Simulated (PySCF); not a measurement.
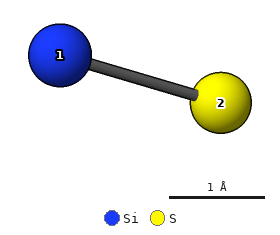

Starting structure of SiS. A ball-and-stick model, seen at a tilt.

The start comes from GFN2-xTB. Its atoms were then displaced at random by about 0.01 Å.

The calculation used PBE0-D3(BJ)/def2-TZVP geometry optimisation, gas phase in PySCF.

```xyz
2

Si    1.0217   -0.0284    0.0013
S    -1.0043   -0.0004   -0.0134
```

**Predict the outcome.**

The largest moves after the best rigid fit, 0.048 Å, are those of Si1 and S2. Largest moves by element: Si 0.048 Å, S 0.048 Å. Some distances before and after: Si1–S2 2.026 → 1.930 Å. After 4 geometry steps the energy has fallen by 3.00 kcal/mol. Cost: 8.3 s on 1 thread of Arm Neoverse N1 (shared host).

Step by step:

```
step  E − E(0), kcal/mol
   0                0.00
   1               -2.33
   2               -2.98
   3               -3.00
   4               -3.00
```

The structure at the end:

```xyz
2

Si    0.9736   -0.0277    0.0009
S    -0.9561   -0.0011   -0.0130
```
